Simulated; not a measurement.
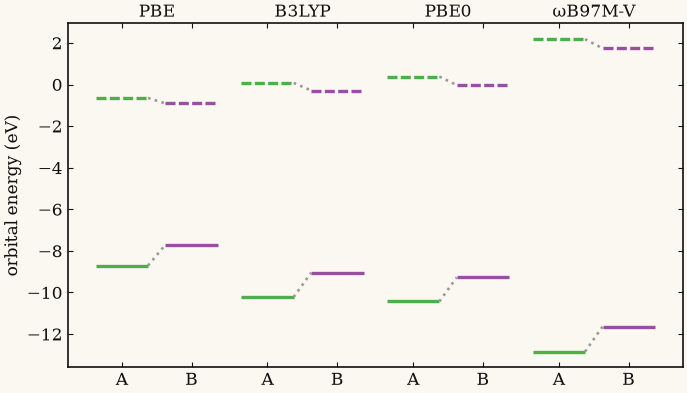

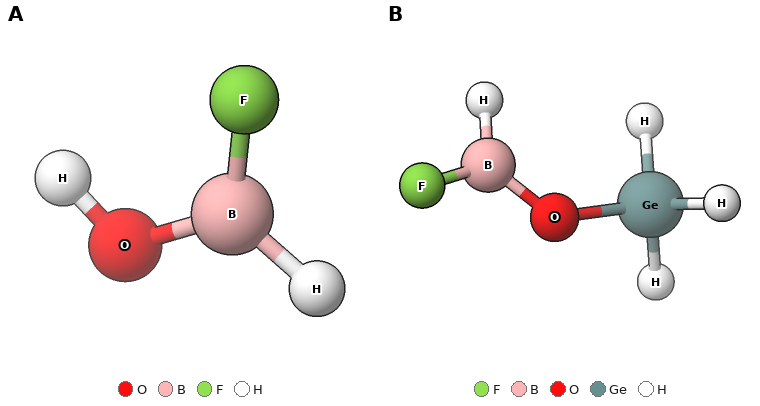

One change: A, BH₂OF (SMILES OBF), becomes B, BGeH₄OF (SMILES FB[O][GeH3]). H on O is replaced by GeH₃. HOMO (solid) and LUMO (dashed) computed in def2-TZVPP at PBE0-D4/def2-TZVP geometries, both minima by their frequencies, gas phase. Empty levels above zero depend strongly on the basis.

What does the change do to HOMO and LUMO?

Answer. PBE: the HOMO rises by 1.00 eV, the LUMO falls by 0.26 eV, and the separation goes from 8.06 to 6.79 eV. B3LYP: the HOMO rises by 1.17 eV, the LUMO falls by 0.37 eV, and the separation goes from 10.29 to 8.76 eV. PBE0: the HOMO rises by 1.16 eV, the LUMO falls by 0.41 eV, and the separation goes from 10.81 to 9.24 eV. ωB97M-V: the HOMO rises by 1.20 eV, the LUMO falls by 0.44 eV, and the separation goes from 15.03 to 13.38 eV.

Do the functionals agree on the effect?

Answer. They agree on the direction for both levels; the HOMO shift lies between 1.00 and 1.20 eV and the LUMO shift between −0.44 and −0.26 eV, while the separations themselves differ by up to 7.0 eV between functionals.

Caveats: one conformer of each flexible molecule.
